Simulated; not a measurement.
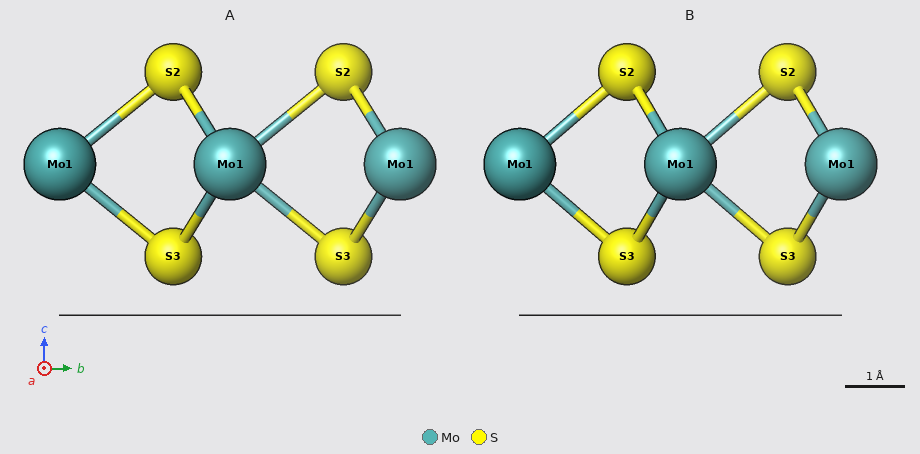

Two geometries of a slab of composition MoS₂ (coarse preliminary run), drawn at one scale. One is the start of a relaxation, the other its converged end. Style: ball-and-stick. Shown: the 2 × 2 repeat of the cell, outlined in the plane, without the vacuum, along the a axis.

These are results of DFT PBE+D3(BJ), scalar-relativistic, plane waves, PAW, not measurements. Settings: plane-wave cutoff 420 eV; k-point mesh 6 × 6 × 1; occupations gaussian; smearing width 0.1 eV; no spin polarisation; cell and atoms relaxed; force threshold 0.05 eV/Å; at most 80 steps.

Which of the two is the end point?

Answer. Structure B is the relaxed one. The atoms keep their places relative to the cell and the layer's centre (all moves are under 0.005 Å). In the plane the drawn cell goes a 6.681 → 6.308 Å (−5.6 %), b 6.681 → 6.308 Å (−5.6 %). Near-neighbour distances that change, for instance: Mo1–S2 2.486 → 2.403 Å. Among the angles between lasting bonds that change: S2–Mo1–S3 78.2° → 81.5°, S2–Mo1–S2 84.4° → 82.0°, Mo1–S3–Mo1 84.4° → 82.0°. After 4 accepted moves (6 points after the start) the energy has fallen by 0.343 eV per cell of the calculation. The largest force component goes from 0.96 to 0.00011 eV/Å. The line search rejected the trial step at point 2 of the run. The SCF was repeated once at an unchanged geometry on a basis and grid sized afresh for the cell, which shifted the energy by 0.6 meV per cell of the calculation at most.

A run of the PBE+D3(BJ) cell relaxation behind this (3 atoms in its input) took 9.2 s of wall time on 2 threads of Intel Xeon 6975P-C (Granite Rapids), with a peak memory of 0.5 GiB. Command: `dft run input.yaml --threads 2 --pin off --max-ram 5120MiB --backend cpu --events-out ev --progress --plain --runs-dir out`. The host was shared, so the time is rough. The program was a development build.
